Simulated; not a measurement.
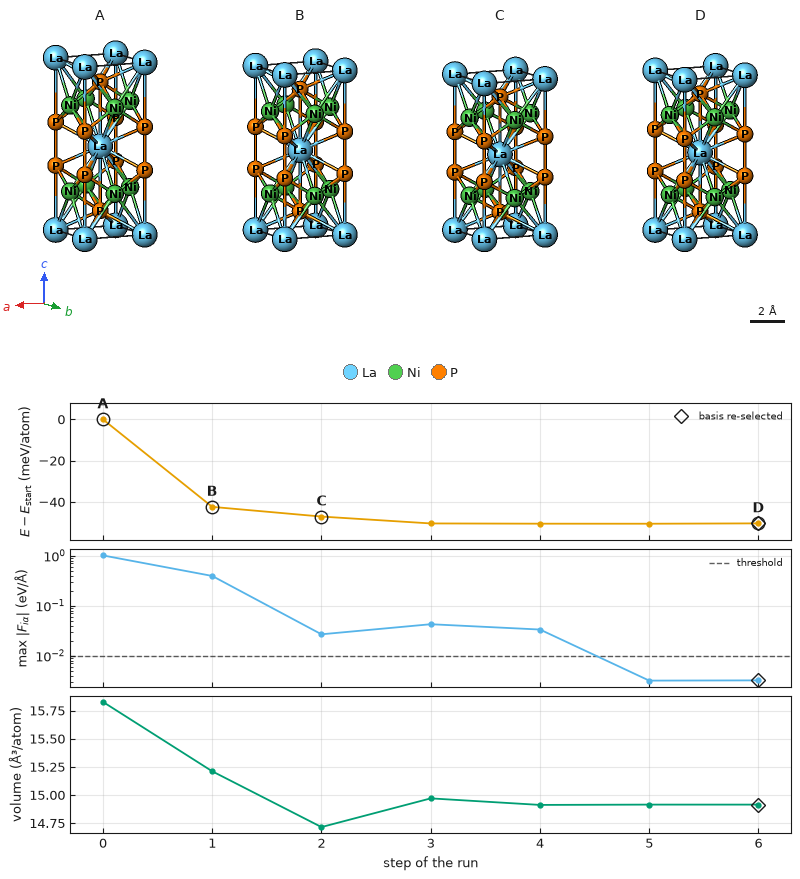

Frames of a relaxation of crystalline LaNi2P2 (built on the ThCr2Si2 type), marked on the history of the run. A ball-and-stick model of the conventional cell (2 times the calculation's cell), seen from a free direction. Lengths and directions refer to the drawn axes.

These are results of DFT PBEsol, scalar-relativistic, plane waves, PAW, not measurements. (plane-wave cutoff 420 eV; k-point mesh 10 × 10 × 10; occupations gaussian; smearing width 0.05 eV; collinear spin; cell and atoms relaxed; force threshold 0.01 eV/Å; at most 60 steps)

Q: What happens along the run?

A: Over 5 accepted moves (6 points after the start) the energy falls by 50.3 meV per atom. The largest force component goes from 1 to 0.0032 eV/Å. The pressure goes from −7.24 to 0.00 GPa. The SCF was repeated once at an unchanged geometry on a basis and grid sized afresh for the cell, which shifted the energy by 0.2 meV per atom at most. The largest moves relative to the cell, 0.045 Å, are those of P atoms. La and Ni stay in place. Cell: a = b 3.924 → 3.958 Å (+0.9 %), c 10.277 → 9.522 Å (−7.3 %). Volume −5.8 %. Among the contacts that change: La–P 3.844 → 3.516 Å, La–Ni 3.233 → 3.096 Å, P–P 2.590 → 2.491 Å, Ni–P 2.340 → 2.281 Å. The space group stays I4/mmm (No. 139). The program noted that the starting moments weren't kept. From step 0 to 1: P atoms move most (0.02 Å), volume −3.9 %, energy −42.3 meV per atom. From step 1 to 2: volume −3.3 %, energy −4.7 meV per atom. From step 2 to 6: volume +1.4 %, energy −3.3 meV per atom.

The PBEsol cell relaxation behind this (5 atoms in its input) took 46 s on 4 threads of Intel Xeon 6975P-C (Granite Rapids), with a peak memory of 0.82 GiB. Launch command: `dft run input.yaml --threads 4 --pin off --max-ram 8192MiB --backend cpu --events-out ev --progress --plain --runs-dir out`. The host was shared with other jobs. The program was a development build.
